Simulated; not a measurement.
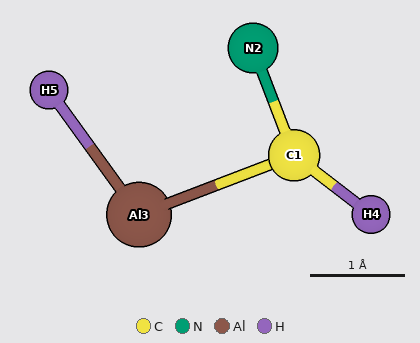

*The input geometry (ball-and-stick view, seen at a tilt; atoms are numbered from 1 in the order of the input). Sticks mark near contacts.*

Bond lengths as drawn: Al–C 2.18 Å, Al–H 1.66 Å, C–H 1.09 Å and C–N 1.23 Å.

**Molecular dynamics of CH2AlN (part 1 of 6)**

- system: CH2AlN
- method: RKS revPBE/6-31G

It belongs to a series of runs on one base structure; here: dynamics from the start. Figures and captions count atoms from 1; the log counts them from 0 in places.

## The program's output
```
Engine: dft, aarch64-unknown-linux-gnu
Functional definition: revPBE
  parameter kappa = 1.245
  parameter beta = 0.06672455060314922
  exchange = pbe_x(kappa = kappa, mu = beta*pi^2/3)
  correlation = pbe_c(beta = beta)
these checks for a lower state are left out or cut short: stability, starts, cluster_reference, orbital_swaps, neighbouring_geometries, increment
495 factors; integrals over basis functions are off by at most 1.7e-4 eV
mean field evaluation 1: about -9138.7316 eV, gradient 6.0e1 eV
mean field evaluation 2: about -9012.5270 eV, gradient 1.4e2 eV
mean field evaluation 4: about -9146.0928 eV, gradient 3.2e1 eV
mean field evaluation 8: about -9150.6637 eV, gradient 3.4e-1 eV
mean field evaluation 16: about -9150.6596 eV, gradient 3.0e-5 eV
mean field -9150.65964974 eV, -336.2805395879 hartree, gradient 3.6e-6 eV, S^2 0.000000; 0 other end points of the search recorded, 0 dependent functions left out
the calculation of the forces begins
reference -9150.65969201 eV, -336.2805411416 hartree; 14, 14 occupied and 21, 21 virtual orbitals, 495 factors
md step     0: t =     0.00 fs  T =   240.0 K (target 300.0 K)  F+E_penalty+E_count = -9150.65964974 eV  E_kin = 0.155112 eV  (16 SCF iters)
these checks for a lower state are left out or cut short: stability, starts, cluster_reference, orbital_swaps, neighbouring_geometries, increment
495 factors; integrals over basis functions are off by at most 1.7e-4 eV
mean field -9150.65605263 eV, -336.2804073968 hartree, gradient 1.4e-6 eV, S^2 0.000000; 0 other end points of the search recorded, 0 dependent functions left out
the calculation of the forces begins
reference -9150.65609488 eV, -336.2804089495 hartree; 14, 14 occupied and 21, 21 virtual orbitals, 495 factors
md step     1: t =     1.00 fs  T =   231.1 K (target 300.0 K)  F+E_penalty+E_count = -9150.65605263 eV  E_kin = 0.149366 eV  (21 SCF iters)
[... from here on the SCF iterations and repeated set-up lines of each step are left out, up to the last step ...]
md step     2: t =     2.00 fs  T =   216.1 K (target 300.0 K)  F+E_penalty+E_count = -9150.64654758 eV  E_kin = 0.139663 eV  (20 SCF iters)
md step     3: t =     3.00 fs  T =   197.2 K (target 300.0 K)  F+E_penalty+E_count = -9150.63517072 eV  E_kin = 0.127448 eV  (20 SCF iters)
md step     4: t =     4.00 fs  T =   180.5 K (target 300.0 K)  F+E_penalty+E_count = -9150.62672486 eV  E_kin = 0.116680 eV  (20 SCF iters)
md step     5: t =     5.00 fs  T =   171.5 K (target 300.0 K)  F+E_penalty+E_count = -9150.62372480 eV  E_kin = 0.110834 eV  (20 SCF iters)
md step     6: t =     6.00 fs  T =   178.5 K (target 300.0 K)  F+E_penalty+E_count = -9150.62650276 eV  E_kin = 0.115394 eV  (20 SCF iters)
md step     7: t =     7.00 fs  T =   189.6 K (target 300.0 K)  F+E_penalty+E_count = -9150.63226754 eV  E_kin = 0.122543 eV  (20 SCF iters)
md step     8: t =     8.00 fs  T =   195.3 K (target 300.0 K)  F+E_penalty+E_count = -9150.63648803 eV  E_kin = 0.126237 eV  (21 SCF iters)
md step     9: t =     9.00 fs  T =   186.7 K (target 300.0 K)  F+E_penalty+E_count = -9150.63533022 eV  E_kin = 0.120671 eV  (21 SCF iters)
md step    10: t =    10.00 fs  T =   194.7 K (target 300.0 K)  F+E_penalty+E_count = -9150.62712529 eV  E_kin = 0.125809 eV  (21 SCF iters)
md step    11: t =    11.00 fs  T =   178.2 K (target 300.0 K)  F+E_penalty+E_count = -9150.61298123 eV  E_kin = 0.115185 eV  (21 SCF iters)
md step    12: t =    12.00 fs  T =   158.6 K (target 300.0 K)  F+E_penalty+E_count = -9150.59669127 eV  E_kin = 0.102497 eV  (21 SCF iters)
md step    13: t =    13.00 fs  T =   139.4 K (target 300.0 K)  F+E_penalty+E_count = -9150.58291337 eV  E_kin = 0.090109 eV  (21 SCF iters)
md step    14: t =    14.00 fs  T =   122.2 K (target 300.0 K)  F+E_penalty+E_count = -9150.57476785 eV  E_kin = 0.078982 eV  (21 SCF iters)
md step    15: t =    15.00 fs  T =   115.6 K (target 300.0 K)  F+E_penalty+E_count = -9150.57308985 eV  E_kin = 0.074699 eV  (14 SCF iters)
md step    16: t =    16.00 fs  T =   121.6 K (target 300.0 K)  F+E_penalty+E_count = -9150.57692289 eV  E_kin = 0.078575 eV  (21 SCF iters)
md step    17: t =    17.00 fs  T =   129.1 K (target 300.0 K)  F+E_penalty+E_count = -9150.58379823 eV  E_kin = 0.083411 eV  (21 SCF iters)
md step    18: t =    18.00 fs  T =   139.4 K (target 300.0 K)  F+E_penalty+E_count = -9150.59067710 eV  E_kin = 0.090064 eV  (21 SCF iters)
md step    19: t =    19.00 fs  T =   143.6 K (target 300.0 K)  F+E_penalty+E_count = -9150.59426434 eV  E_kin = 0.092817 eV  (21 SCF iters)
md step    20: t =    20.00 fs  T =   147.7 K (target 300.0 K)  F+E_penalty+E_count = -9150.59214511 eV  E_kin = 0.095427 eV  (21 SCF iters)
md step    21: t =    21.00 fs  T =   142.2 K (target 300.0 K)  F+E_penalty+E_count = -9150.58287961 eV  E_kin = 0.091906 eV  (21 SCF iters)
md step    22: t =    22.00 fs  T =   123.7 K (target 300.0 K)  F+E_penalty+E_count = -9150.56820509 eV  E_kin = 0.079953 eV  (21 SCF iters)
md step    23: t =    23.00 fs  T =   103.5 K (target 300.0 K)  F+E_penalty+E_count = -9150.55417289 eV  E_kin = 0.066892 eV  (21 SCF iters)
md step    24: t =    24.00 fs  T =    92.7 K (target 300.0 K)  F+E_penalty+E_count = -9150.54726081 eV  E_kin = 0.059888 eV  (14 SCF iters)
md step    25: t =    25.00 fs  T =    95.9 K (target 300.0 K)  F+E_penalty+E_count = -9150.55065385 eV  E_kin = 0.061974 eV  (14 SCF iters)
md step    26: t =    26.00 fs  T =   114.8 K (target 300.0 K)  F+E_penalty+E_count = -9150.56259701 eV  E_kin = 0.074195 eV  (14 SCF iters)
md step    27: t =    27.00 fs  T =   136.1 K (target 300.0 K)  F+E_penalty+E_count = -9150.57753745 eV  E_kin = 0.087984 eV  (21 SCF iters)
md step    28: t =    28.00 fs  T =   150.1 K (target 300.0 K)  F+E_penalty+E_count = -9150.58970701 eV  E_kin = 0.096979 eV  (21 SCF iters)
md step    29: t =    29.00 fs  T =   165.9 K (target 300.0 K)  F+E_penalty+E_count = -9150.59506472 eV  E_kin = 0.107243 eV  (21 SCF iters)
md step    30: t =    30.00 fs  T =   166.6 K (target 300.0 K)  F+E_penalty+E_count = -9150.59290677 eV  E_kin = 0.107652 eV  (21 SCF iters)
md step    31: t =    31.00 fs  T =   154.7 K (target 300.0 K)  F+E_penalty+E_count = -9150.58519658 eV  E_kin = 0.100012 eV  (21 SCF iters)
md step    32: t =    32.00 fs  T =   133.9 K (target 300.0 K)  F+E_penalty+E_count = -9150.57589864 eV  E_kin = 0.086538 eV  (21 SCF iters)
md step    33: t =    33.00 fs  T =   122.9 K (target 300.0 K)  F+E_penalty+E_count = -9150.57017175 eV  E_kin = 0.079415 eV  (21 SCF iters)
md step    34: t =    34.00 fs  T =   120.0 K (target 300.0 K)  F+E_penalty+E_count = -9150.57113335 eV  E_kin = 0.077556 eV  (21 SCF iters)
md step    35: t =    35.00 fs  T =   133.9 K (target 300.0 K)  F+E_penalty+E_count = -9150.57911175 eV  E_kin = 0.086529 eV  (21 SCF iters)
md step    36: t =    36.00 fs  T =   145.8 K (target 300.0 K)  F+E_penalty+E_count = -9150.59243320 eV  E_kin = 0.094217 eV  (21 SCF iters)
md step    37: t =    37.00 fs  T =   173.0 K (target 300.0 K)  F+E_penalty+E_count = -9150.60803662 eV  E_kin = 0.111838 eV  (21 SCF iters)
md step    38: t =    38.00 fs  T =   197.1 K (target 300.0 K)  F+E_penalty+E_count = -9150.62132855 eV  E_kin = 0.127363 eV  (21 SCF iters)
md step    39: t =    39.00 fs  T =   213.3 K (target 300.0 K)  F+E_penalty+E_count = -9150.62839861 eV  E_kin = 0.137884 eV  (21 SCF iters)
md step    40: t =    40.00 fs  T =   215.5 K (target 300.0 K)  F+E_penalty+E_count = -9150.62799708 eV  E_kin = 0.139303 eV  (21 SCF iters)
md step    41: t =    41.00 fs  T =   211.9 K (target 300.0 K)  F+E_penalty+E_count = -9150.62136018 eV  E_kin = 0.136955 eV  (21 SCF iters)
md step    42: t =    42.00 fs  T =   194.9 K (target 300.0 K)  F+E_penalty+E_count = -9150.61221316 eV  E_kin = 0.125969 eV  (20 SCF iters)
md step    43: t =    43.00 fs  T =   189.4 K (target 300.0 K)  F+E_penalty+E_count = -9150.60638928 eV  E_kin = 0.122430 eV  (20 SCF iters)
md step    44: t =    44.00 fs  T =   184.0 K (target 300.0 K)  F+E_penalty+E_count = -9150.60911045 eV  E_kin = 0.118932 eV  (20 SCF iters)
md step    45: t =    45.00 fs  T =   200.4 K (target 300.0 K)  F+E_penalty+E_count = -9150.62041164 eV  E_kin = 0.129493 eV  (20 SCF iters)
md step    46: t =    46.00 fs  T =   216.0 K (target 300.0 K)  F+E_penalty+E_count = -9150.63523919 eV  E_kin = 0.139595 eV  (21 SCF iters)
md step    47: t =    47.00 fs  T =   222.2 K (target 300.0 K)  F+E_penalty+E_count = -9150.64697233 eV  E_kin = 0.143623 eV  (21 SCF iters)
md step    48: t =    48.00 fs  T =   226.7 K (target 300.0 K)  F+E_penalty+E_count = -9150.65116912 eV  E_kin = 0.146540 eV  (21 SCF iters)
md step    49: t =    49.00 fs  T =   222.8 K (target 300.0 K)  F+E_penalty+E_count = -9150.64665234 eV  E_kin = 0.143993 eV  (21 SCF iters)
md step    50: t =    50.00 fs  T =   215.9 K (target 300.0 K)  F+E_penalty+E_count = -9150.63534957 eV  E_kin = 0.139568 eV  (21 SCF iters)
md step    51: t =    51.00 fs  T =   196.5 K (target 300.0 K)  F+E_penalty+E_count = -9150.62108019 eV  E_kin = 0.126979 eV  (21 SCF iters)
md step    52: t =    52.00 fs  T =   190.1 K (target 300.0 K)  F+E_penalty+E_count = -9150.60801498 eV  E_kin = 0.122832 eV  (21 SCF iters)
md step    53: t =    53.00 fs  T =   178.6 K (target 300.0 K)  F+E_penalty+E_count = -9150.59997908 eV  E_kin = 0.115401 eV  (21 SCF iters)
md step    54: t =    54.00 fs  T =   173.5 K (target 300.0 K)  F+E_penalty+E_count = -9150.59863916 eV  E_kin = 0.112135 eV  (21 SCF iters)
md step    55: t =    55.00 fs  T =   174.0 K (target 300.0 K)  F+E_penalty+E_count = -9150.60303344 eV  E_kin = 0.112477 eV  (20 SCF iters)
md step    56: t =    56.00 fs  T =   181.5 K (target 300.0 K)  F+E_penalty+E_count = -9150.61119886 eV  E_kin = 0.117326 eV  (21 SCF iters)
md step    57: t =    57.00 fs  T =   190.8 K (target 300.0 K)  F+E_penalty+E_count = -9150.61985800 eV  E_kin = 0.123334 eV  (21 SCF iters)
md step    58: t =    58.00 fs  T =   204.9 K (target 300.0 K)  F+E_penalty+E_count = -9150.62532923 eV  E_kin = 0.132405 eV  (21 SCF iters)
md step    59: t =    59.00 fs  T =   205.6 K (target 300.0 K)  F+E_penalty+E_count = -9150.62508417 eV  E_kin = 0.132875 eV  (21 SCF iters)
md step    60: t =    60.00 fs  T =   194.1 K (target 300.0 K)  F+E_penalty+E_count = -9150.61847253 eV  E_kin = 0.125454 eV  (21 SCF iters)
md step    61: t =    61.00 fs  T =   173.4 K (target 300.0 K)  F+E_penalty+E_count = -9150.60723801 eV  E_kin = 0.112040 eV  (21 SCF iters)
md step    62: t =    62.00 fs  T =   154.5 K (target 300.0 K)  F+E_penalty+E_count = -9150.59529445 eV  E_kin = 0.099850 eV  (21 SCF iters)
md step    63: t =    63.00 fs  T =   140.4 K (target 300.0 K)  F+E_penalty+E_count = -9150.58549431 eV  E_kin = 0.090771 eV  (21 SCF iters)
md step    64: t =    64.00 fs  T =   130.7 K (target 300.0 K)  F+E_penalty+E_count = -9150.58061342 eV  E_kin = 0.084488 eV  (21 SCF iters)
md step    65: t =    65.00 fs  T =   132.5 K (target 300.0 K)  F+E_penalty+E_count = -9150.58254205 eV  E_kin = 0.085651 eV  (21 SCF iters)
md step    66: t =    66.00 fs  T =   138.5 K (target 300.0 K)  F+E_penalty+E_count = -9150.58911941 eV  E_kin = 0.089493 eV  (21 SCF iters)
md step    67: t =    67.00 fs  T =   145.1 K (target 300.0 K)  F+E_penalty+E_count = -9150.59493480 eV  E_kin = 0.093780 eV  (21 SCF iters)
md step    68: t =    68.00 fs  T =   141.7 K (target 300.0 K)  F+E_penalty+E_count = -9150.59655185 eV  E_kin = 0.091612 eV  (21 SCF iters)
md step    69: t =    69.00 fs  T =   139.8 K (target 300.0 K)  F+E_penalty+E_count = -9150.59251468 eV  E_kin = 0.090376 eV  (21 SCF iters)
md step    70: t =    70.00 fs  T =   121.5 K (target 300.0 K)  F+E_penalty+E_count = -9150.58332526 eV  E_kin = 0.078535 eV  (21 SCF iters)
md step    71: t =    71.00 fs  T =   109.7 K (target 300.0 K)  F+E_penalty+E_count = -9150.57188523 eV  E_kin = 0.070901 eV  (21 SCF iters)
md step    72: t =    72.00 fs  T =    95.7 K (target 300.0 K)  F+E_penalty+E_count = -9150.56203655 eV  E_kin = 0.061862 eV  (14 SCF iters)
md step    73: t =    73.00 fs  T =    86.2 K (target 300.0 K)  F+E_penalty+E_count = -9150.55716644 eV  E_kin = 0.055729 eV  (14 SCF iters)
md step    74: t =    74.00 fs  T =    93.6 K (target 300.0 K)  F+E_penalty+E_count = -9150.55819469 eV  E_kin = 0.060483 eV  (14 SCF iters)
md step    75: t =    75.00 fs  T =   101.7 K (target 300.0 K)  F+E_penalty+E_count = -9150.56432202 eV  E_kin = 0.065725 eV  (21 SCF iters)
md step    76: t =    76.00 fs  T =   111.4 K (target 300.0 K)  F+E_penalty+E_count = -9150.57314373 eV  E_kin = 0.071977 eV  (21 SCF iters)
md step    77: t =    77.00 fs  T =   121.8 K (target 300.0 K)  F+E_penalty+E_count = -9150.58241974 eV  E_kin = 0.078749 eV  (21 SCF iters)
md step    78: t =    78.00 fs  T =   132.1 K (target 300.0 K)  F+E_penalty+E_count = -9150.59052784 eV  E_kin = 0.085399 eV  (21 SCF iters)
md step    79: t =    79.00 fs  T =   137.6 K (target 300.0 K)  F+E_penalty+E_count = -9150.59561242 eV  E_kin = 0.088901 eV  (21 SCF iters)
md step    80: t =    80.00 fs  T =   141.5 K (target 300.0 K)  F+E_penalty+E_count = -9150.59685884 eV  E_kin = 0.091472 eV  (21 SCF iters)
md step    81: t =    81.00 fs  T =   134.2 K (target 300.0 K)  F+E_penalty+E_count = -9150.59446660 eV  E_kin = 0.086734 eV  (21 SCF iters)
md step    82: t =    82.00 fs  T =   125.1 K (target 300.0 K)  F+E_penalty+E_count = -9150.58960601 eV  E_kin = 0.080852 eV  (21 SCF iters)
md step    83: t =    83.00 fs  T =   111.9 K (target 300.0 K)  F+E_penalty+E_count = -9150.58507056 eV  E_kin = 0.072346 eV  (21 SCF iters)
md step    84: t =    84.00 fs  T =   113.4 K (target 300.0 K)  F+E_penalty+E_count = -9150.58413816 eV  E_kin = 0.073287 eV  (21 SCF iters)
md step    85: t =    85.00 fs  T =   124.4 K (target 300.0 K)  F+E_penalty+E_count = -9150.58800955 eV  E_kin = 0.080418 eV  (21 SCF iters)
md step    86: t =    86.00 fs  T =   139.3 K (target 300.0 K)  F+E_penalty+E_count = -9150.59622489 eV  E_kin = 0.090039 eV  (21 SCF iters)
md step    87: t =    87.00 fs  T =   157.8 K (target 300.0 K)  F+E_penalty+E_count = -9150.60578759 eV  E_kin = 0.101986 eV  (21 SCF iters)
md step    88: t =    88.00 fs  T =   168.4 K (target 300.0 K)  F+E_penalty+E_count = -9150.61239938 eV  E_kin = 0.108835 eV  (21 SCF iters)
md step    89: t =    89.00 fs  T =   163.4 K (target 300.0 K)  F+E_penalty+E_count = -9150.61460605 eV  E_kin = 0.105633 eV  (21 SCF iters)
md step    90: t =    90.00 fs  T =   156.4 K (target 300.0 K)  F+E_penalty+E_count = -9150.61374855 eV  E_kin = 0.101068 eV  (21 SCF iters)
md step    91: t =    91.00 fs  T =   151.7 K (target 300.0 K)  F+E_penalty+E_count = -9150.61060000 eV  E_kin = 0.098066 eV  (21 SCF iters)
md step    92: t =    92.00 fs  T =   149.7 K (target 300.0 K)  F+E_penalty+E_count = -9150.60693513 eV  E_kin = 0.096754 eV  (21 SCF iters)
md step    93: t =    93.00 fs  T =   146.1 K (target 300.0 K)  F+E_penalty+E_count = -9150.60425495 eV  E_kin = 0.094416 eV  (21 SCF iters)
md step    94: t =    94.00 fs  T =   144.6 K (target 300.0 K)  F+E_penalty+E_count = -9150.60371684 eV  E_kin = 0.093458 eV  (21 SCF iters)
md step    95: t =    95.00 fs  T =   148.9 K (target 300.0 K)  F+E_penalty+E_count = -9150.60494979 eV  E_kin = 0.096209 eV  (21 SCF iters)
md step    96: t =    96.00 fs  T =   152.9 K (target 300.0 K)  F+E_penalty+E_count = -9150.60788882 eV  E_kin = 0.098802 eV  (21 SCF iters)
md step    97: t =    97.00 fs  T =   163.1 K (target 300.0 K)  F+E_penalty+E_count = -9150.61145695 eV  E_kin = 0.105381 eV  (21 SCF iters)
md step    98: t =    98.00 fs  T =   174.4 K (target 300.0 K)  F+E_penalty+E_count = -9150.61492648 eV  E_kin = 0.112746 eV  (21 SCF iters)
md step    99: t =    99.00 fs  T =   187.8 K (target 300.0 K)  F+E_penalty+E_count = -9150.61760626 eV  E_kin = 0.121359 eV  (21 SCF iters)
md step   100: t =   100.00 fs  T =   198.0 K (target 300.0 K)  F+E_penalty+E_count = -9150.61855811 eV  E_kin = 0.127980 eV  (20 SCF iters)
md step   101: t =   101.00 fs  T =   194.9 K (target 299.5 K)  F+E_penalty+E_count = -9150.61673544 eV  E_kin = 0.125971 eV  (20 SCF iters)
md step   102: t =   102.00 fs  T =   188.3 K (target 298.6 K)  F+E_penalty+E_count = -9150.61110207 eV  E_kin = 0.121710 eV  (21 SCF iters)
md step   103: t =   103.00 fs  T =   184.0 K (target 297.6 K)  F+E_penalty+E_count = -9150.60236980 eV  E_kin = 0.118917 eV  (21 SCF iters)
md step   104: t =   104.00 fs  T =   163.8 K (target 296.6 K)  F+E_penalty+E_count = -9150.59375437 eV  E_kin = 0.105858 eV  (20 SCF iters)
md step   105: t =   105.00 fs  T =   162.0 K (target 295.6 K)  F+E_penalty+E_count = -9150.58882428 eV  E_kin = 0.104700 eV  (21 SCF iters)
md step   106: t =   106.00 fs  T =   170.0 K (target 294.7 K)  F+E_penalty+E_count = -9150.58847102 eV  E_kin = 0.109845 eV  (21 SCF iters)
md step   107: t =   107.00 fs  T =   169.0 K (target 293.7 K)  F+E_penalty+E_count = -9150.59107032 eV  E_kin = 0.109203 eV  (21 SCF iters)
md step   108: t =   108.00 fs  T =   165.7 K (target 292.8 K)  F+E_penalty+E_count = -9150.59428174 eV  E_kin = 0.107118 eV  (21 SCF iters)
md step   109: t =   109.00 fs  T =   168.5 K (target 291.8 K)  F+E_penalty+E_count = -9150.59702485 eV  E_kin = 0.108884 eV  (21 SCF iters)
md step   110: t =   110.00 fs  T =   170.6 K (target 290.8 K)  F+E_penalty+E_count = -9150.59823712 eV  E_kin = 0.110262 eV  (21 SCF iters)
md step   111: t =   111.00 fs  T =   166.1 K (target 289.9 K)  F+E_penalty+E_count = -9150.59752414 eV  E_kin = 0.107324 eV  (21 SCF iters)
md step   112: t =   112.00 fs  T =   164.1 K (target 288.9 K)  F+E_penalty+E_count = -9150.59522055 eV  E_kin = 0.106045 eV  (21 SCF iters)
md step   113: t =   113.00 fs  T =   154.2 K (target 287.9 K)  F+E_penalty+E_count = -9150.59188015 eV  E_kin = 0.099648 eV  (21 SCF iters)
md step   114: t =   114.00 fs  T =   148.6 K (target 286.9 K)  F+E_penalty+E_count = -9150.58777677 eV  E_kin = 0.096029 eV  (21 SCF iters)
md step   115: t =   115.00 fs  T =   148.4 K (target 286.0 K)  F+E_penalty+E_count = -9150.58332238 eV  E_kin = 0.095939 eV  (21 SCF iters)
md step   116: t =   116.00 fs  T =   141.7 K (target 285.0 K)  F+E_penalty+E_count = -9150.58046715 eV  E_kin = 0.091601 eV  (21 SCF iters)
md step   117: t =   117.00 fs  T =   142.1 K (target 284.1 K)  F+E_penalty+E_count = -9150.58170413 eV  E_kin = 0.091850 eV  (21 SCF iters)
md step   118: t =   118.00 fs  T =   150.3 K (target 283.1 K)  F+E_penalty+E_count = -9150.58732479 eV  E_kin = 0.097136 eV  (21 SCF iters)
md step   119: t =   119.00 fs  T =   162.8 K (target 282.1 K)  F+E_penalty+E_count = -9150.59419187 eV  E_kin = 0.105199 eV  (21 SCF iters)
md step   120: t =   120.00 fs  T =   169.4 K (target 281.1 K)  F+E_penalty+E_count = -9150.59915947 eV  E_kin = 0.109487 eV  (21 SCF iters)
md step   121: t =   121.00 fs  T =   164.9 K (target 280.2 K)  F+E_penalty+E_count = -9150.60018421 eV  E_kin = 0.106590 eV  (21 SCF iters)
md step   122: t =   122.00 fs  T =   162.0 K (target 279.2 K)  F+E_penalty+E_count = -9150.59639310 eV  E_kin = 0.104700 eV  (21 SCF iters)
md step   123: t =   123.00 fs  T =   155.1 K (target 278.2 K)  F+E_penalty+E_count = -9150.58981486 eV  E_kin = 0.100245 eV  (21 SCF iters)
md step   124: t =   124.00 fs  T =   140.9 K (target 277.3 K)  F+E_penalty+E_count = -9150.58373145 eV  E_kin = 0.091072 eV  (21 SCF iters)
md step   125: t =   125.00 fs  T =   137.3 K (target 276.3 K)  F+E_penalty+E_count = -9150.57968183 eV  E_kin = 0.088745 eV  (21 SCF iters)
md step   126: t =   126.00 fs  T =   134.8 K (target 275.4 K)  F+E_penalty+E_count = -9150.57835319 eV  E_kin = 0.087143 eV  (21 SCF iters)
md step   127: t =   127.00 fs  T =   139.1 K (target 274.4 K)  F+E_penalty+E_count = -9150.58024088 eV  E_kin = 0.089923 eV  (21 SCF iters)
md step   128: t =   128.00 fs  T =   142.0 K (target 273.4 K)  F+E_penalty+E_count = -9150.58473321 eV  E_kin = 0.091788 eV  (21 SCF iters)
md step   129: t =   129.00 fs  T =   150.5 K (target 272.4 K)  F+E_penalty+E_count = -9150.59068581 eV  E_kin = 0.097249 eV  (21 SCF iters)
md step   130: t =   130.00 fs  T =   149.3 K (target 271.5 K)  F+E_penalty+E_count = -9150.59565412 eV  E_kin = 0.096489 eV  (21 SCF iters)
md step   131: t =   131.00 fs  T =   152.0 K (target 270.5 K)  F+E_penalty+E_count = -9150.59779663 eV  E_kin = 0.098212 eV  (21 SCF iters)
md step   132: t =   132.00 fs  T =   152.6 K (target 269.6 K)  F+E_penalty+E_count = -9150.59727444 eV  E_kin = 0.098621 eV  (21 SCF iters)
md step   133: t =   133.00 fs  T =   145.0 K (target 268.6 K)  F+E_penalty+E_count = -9150.59457626 eV  E_kin = 0.093694 eV  (21 SCF iters)
md step   134: t =   134.00 fs  T =   137.7 K (target 267.6 K)  F+E_penalty+E_count = -9150.59056122 eV  E_kin = 0.088991 eV  (21 SCF iters)
md step   135: t =   135.00 fs  T =   129.7 K (target 266.6 K)  F+E_penalty+E_count = -9150.58680318 eV  E_kin = 0.083824 eV  (21 SCF iters)
md step   136: t =   136.00 fs  T =   125.1 K (target 265.7 K)  F+E_penalty+E_count = -9150.58537988 eV  E_kin = 0.080883 eV  (21 SCF iters)
md step   137: t =   137.00 fs  T =   133.5 K (target 264.7 K)  F+E_penalty+E_count = -9150.58858372 eV  E_kin = 0.086285 eV  (15 SCF iters)
md step   138: t =   138.00 fs  T =   146.3 K (target 263.8 K)  F+E_penalty+E_count = -9150.59783191 eV  E_kin = 0.094538 eV  (21 SCF iters)
md step   139: t =   139.00 fs  T =   163.9 K (target 262.8 K)  F+E_penalty+E_count = -9150.61062345 eV  E_kin = 0.105921 eV  (21 SCF iters)
md step   140: t =   140.00 fs  T =   169.6 K (target 261.8 K)  F+E_penalty+E_count = -9150.62183814 eV  E_kin = 0.109613 eV  (21 SCF iters)
```

Cost: the revPBE/6-31G dynamics run behind this (5 atoms in its input) took 4.5 min of wall time on one thread (processor not recorded). The command was `dft run input.yaml --threads 1 --pin off --max-ram 2048MiB --backend cpu --events-out ev --progress --plain --runs-dir out`. The program was a development build.
